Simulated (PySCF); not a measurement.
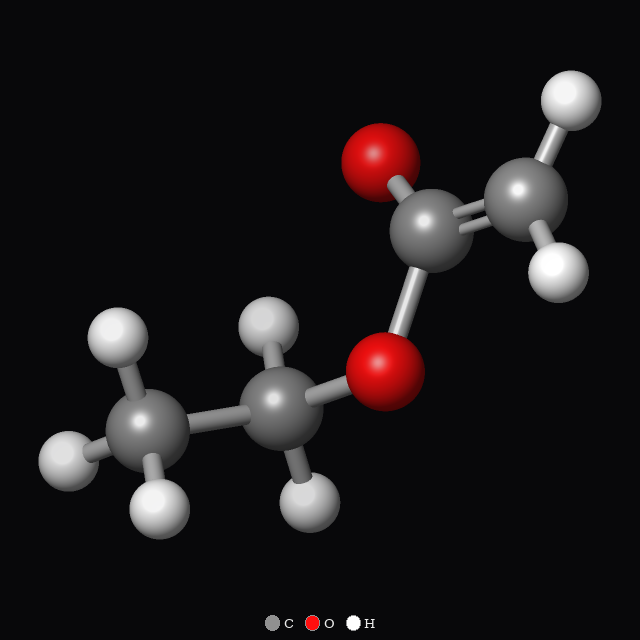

The species has charge −1 and is a spin singlet. The computed structure is the end point of a GFN2-xTB optimisation. No frequency run is at hand to confirm it as a minimum. Level of theory: PBE0/def2-SVPD, gas phase (PySCF 2.14.0).

Computed properties:

The species is C₄H₇O₂⁻ (`C=C([O-])OCC`).
- mean static polarisability: 72.1 bohr³

Timing: the TDDFT PBE0/def2-SVPD run behind this (13 atoms in its input) took 24 s of wall time on one thread of Arm Neoverse V1, with a peak memory of 0.74 GiB. The host was shared, so the time is rough.
